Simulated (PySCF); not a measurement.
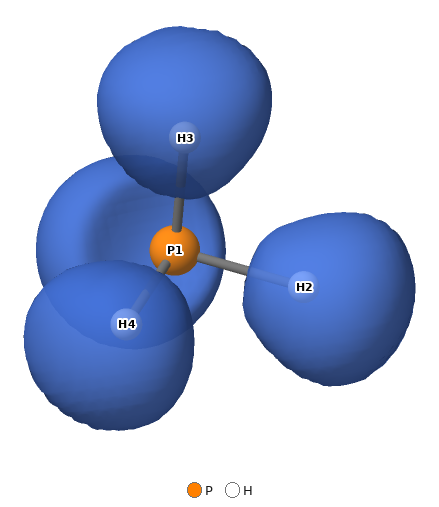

*PH3. Isosurface of the electron localisation function at 0.9 (blue), seen at a tilt. Core shells and regions of very low density are left out.*

Geometry: PBE0-D3(BJ)/def2-SVP.

These are results of PBE0/pcSseg-1, SCF density, gas phase, non-relativistic in PySCF, not measurements.

### Describe the localisation domains.

The surface consists of three regions around hydrogen nuclei and one lobe on P, pointing away from the bonds (lone pairs).

Values along some short contacts:
P–H (1.43 Å): the ELF climbs to about 1 towards the hydrogen, as it does in any bond to H.

The PBE0/pcSseg-1 NMR shielding run behind this (4 atoms in its input) needed 1.4 s of wall time on one thread of Arm Neoverse V2, with a peak memory of 0.27 GiB. The host was shared with other jobs, which can slow a run.
